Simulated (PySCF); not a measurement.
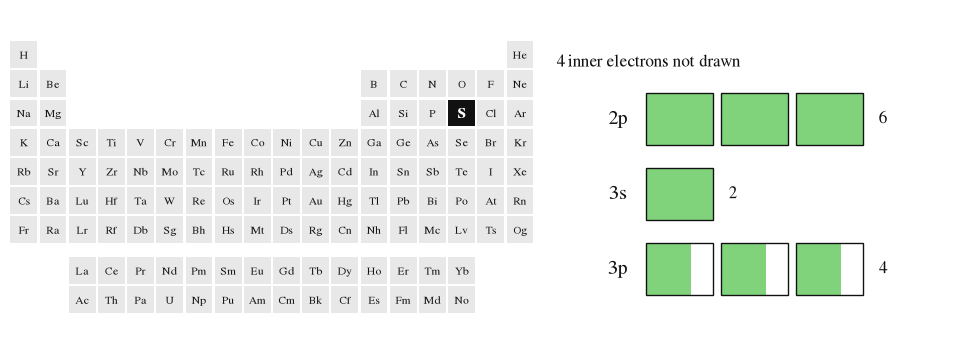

Figure 1. Left, the place of sulfur in the periodic table; right, the outer shells of the nominal configuration: a box for each of the 2l + 1 orbitals, shaded by the share of the shell that is filled, with the electron count at the right.

## Atomic calculation for S

- system: S, configuration 1s2 2s2 2p6 3s2 3p4, multiplicity 3.
- method: unrestricted M06, aug-cc-pV(Q+d)Z, non-relativistic, point nucleus (PySCF)

Summary:

- outcome: converged
- total energy: −398.105470 hartree
- kinetic energy: 396.968205 hartree
- ⟨S²⟩: 2.005
- ⟨L²⟩: 2.01
- SCF iterations: 6
- hardware: 1 CPU thread, shared host
- CPU time: 2.9 s (integrals apart)

Input file:
```python
from pyscf import gto, scf, dft, mp, cc
import basis_set_exchange as bse
mol = gto.M(atom="S 0 0 0", charge=0, spin=2, symmetry="D2h",
            basis=gto.basis.parse(bse.get_basis("aug-cc-pV(Q+d)Z", elements=["S"], fmt="nwchem")))
mf = dft.UKS(mol, xc="M06")
mf.irrep_nelec = {'Ag': (3, 3), 'B1u': (2, 1), 'B2u': (2, 2), 'B3u': (2, 1)}
mf.kernel()
```

The script is an equivalent of what the driver set up; the driver started from orbitals of its own, so the log can be shorter than this script's would be, and it computed the properties (radii, ⟨L²⟩, response) afterwards. It held the occupations shell by shell, which the script's counts by irreducible representation don't always enforce.

Output (extracts):
```
damping factor = 0
level_shift factor = 0
DIIS = <class 'pyscf.scf.diis.CDIIS'>
diis_start_cycle = 1
diis_space = 10
diis_damp = 0
SCF conv_tol = 1e-09
SCF conv_tol_grad = None
number electrons alpha = 9  beta = 7
XC functionals = M06
    Y. Zhao and D. G. Truhlar.,  Theor. Chem. Acc. 120, 215 (2008)
    Y. Zhao and D. G. Truhlar.,  Theor. Chem. Acc. 120, 215 (2008)
cycle= 1 E= -398.105250795937  delta_E= -0.00736  |g|= 0.0268  |ddm|= 1.66
cycle= 2 E= -398.105433162217  delta_E= -0.000182  |g|= 0.0076  |ddm|= 0.229
cycle= 3 E= -398.105465635345  delta_E= -3.25e-05  |g|= 0.00341  |ddm|= 0.0423
cycle= 4 E= -398.105469988363  delta_E= -4.35e-06  |g|= 0.000248  |ddm|= 0.0153
cycle= 5 E= -398.105470033103  delta_E= -4.47e-08  |g|= 2.36e-05  |ddm|= 0.00142
cycle= 6 E= -398.105470033579  delta_E= -4.76e-10  |g|= 4.56e-06  |ddm|= 0.000175
converged SCF energy = -398.105470033579  <S^2> = 2.0045283  2S+1 = 3.0030173
```

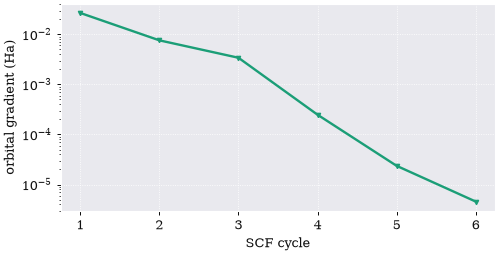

Figure 2. Convergence: orbital gradient against the SCF cycle. The residual falls at every step. It goes from 0.027 to 4.6×10⁻⁶ in 6 steps.

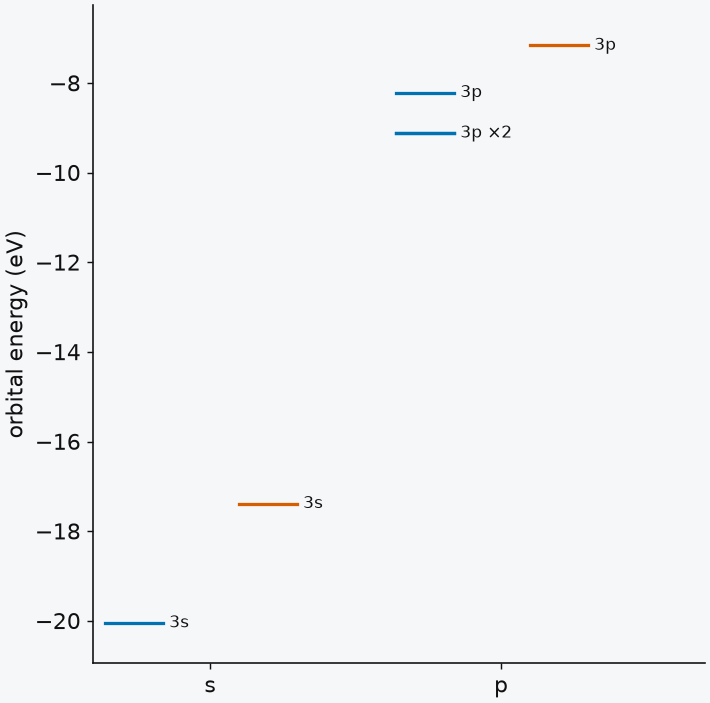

Figure 3. Orbital energies of the mean field, from the top down to −20.0 eV, by angular momentum, α spin at the left of each column and β at the right; ×n counts the orbitals under one label. The highest filled orbital is 3p β at −7.16 eV, the lowest empty one p β at −4.47 eV.
